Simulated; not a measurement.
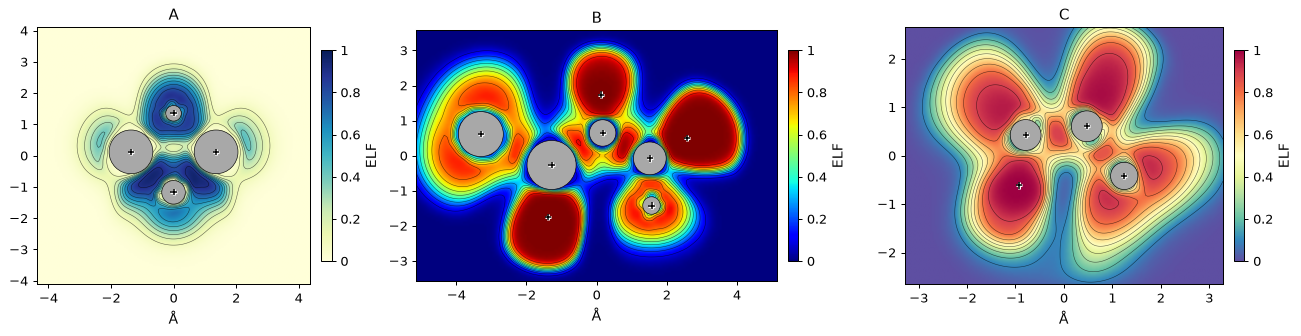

The ELF of 3 systems, each on a plane through atoms (crosses mark nuclei in the plane; grey discs cover the cores).

These are results of isolated molecule in a Gaussian basis; Kohn-Sham density functional theory, functional PBE0, not measurements.

System 1: CH$_{6}$FSi$_{2}$ (SMILES C1[SiH2][F+][SiH2]1) (charge +1), the plane of atoms Si3, C1 and Si4. Geometry: B3LYP-D3(BJ)/def2-SVP.

```yaml
atoms:
  - { symbol: C, position_ang: [-0.6339, -0.9756, -0.2183] }
  - { symbol: F, position_ang: [1.6550, -0.2869, 0.6006] }
  - { symbol: Si, position_ang: [0.1494, -0.8599, 1.4838] }
  - { symbol: Si, position_ang: [0.9250, -0.3863, -1.0823] }
  - { symbol: H, position_ang: [-1.4943, -0.3009, -0.3538] }
  - { symbol: H, position_ang: [-0.9316, -1.9992, -0.4972] }
  - { symbol: H, position_ang: [-0.1981, 0.2851, 2.3425] }
  - { symbol: H, position_ang: [0.5919, -2.1012, 2.1413] }
  - { symbol: H, position_ang: [0.9816, 1.0054, -1.5608] }
  - { symbol: H, position_ang: [1.7719, -1.3807, -1.7628] }
```

System 2: HN$_{2}$O (SMILES N=N[O-]) (charge −1), the molecular plane. Geometry: r2SCAN-D4/def2-TZVPD.

```xyz
4

N    -0.3636   -0.0939    1.1702
N    -1.2955   -0.8899    0.8174
O    -1.3121   -1.3300   -0.3883
H     0.2374    0.0358    0.3172
```

System 3: CH$_{3}$BBrFSi (SMILES FB/C=[SiH]/Br), the molecular plane. Geometry: r2SCAN-D4/def2-SVP.

```yaml
atoms:
  - { symbol: C, position_ang: [0.6583, 0.2904, 1.7988] }
  - { symbol: B, position_ang: [0.7016, -0.1362, 3.2641] }
  - { symbol: Br, position_ang: [0.7064, -0.4619, -1.5914] }
  - { symbol: F, position_ang: [0.8144, -1.4359, 3.5908] }
  - { symbol: Si, position_ang: [0.7542, -0.9007, 0.5641] }
  - { symbol: H, position_ang: [0.6388, 0.6480, 4.1861] }
  - { symbol: H, position_ang: [0.5667, 1.3474, 1.5267] }
  - { symbol: H, position_ang: [0.8799, -2.3587, 0.7768] }
```

> Which map belongs to which system?

Panel A is system 1, CH$_{6}$FSi$_{2}$: the plane holds C, F and Si. Si–F (1.84 Å): the ELF peaks at about 0.85 in the valence shell of F, 0.6 Å from its nucleus, and is about 0.50 at the midpoint. Panel B is system 3, CH$_{3}$BBrFSi: the plane holds C, B, Br, F, Si and H. B–F (1.34 Å): the ELF peaks at about 0.85 between the atoms (a polar covalent bond). Panel C is system 2, HN$_{2}$O: the plane holds N, O and H. N–N (1.28 Å): the ELF peaks at about 0.90 between the atoms, as expected for a covalent bond.

Time and hardware: 3 timed runs behind this (inputs of 4 to 10 atoms) needed 1.1 to 11 s of wall time each, on 2 threads of Arm Neoverse V1 or Arm Neoverse V2. Launch command: `dft run input.yaml --threads 2 --pin off --max-ram 4350MiB --events-out events.jsonl --progress --plain --runs-dir runs`. The hosts were shared with other jobs. The program was a development build.
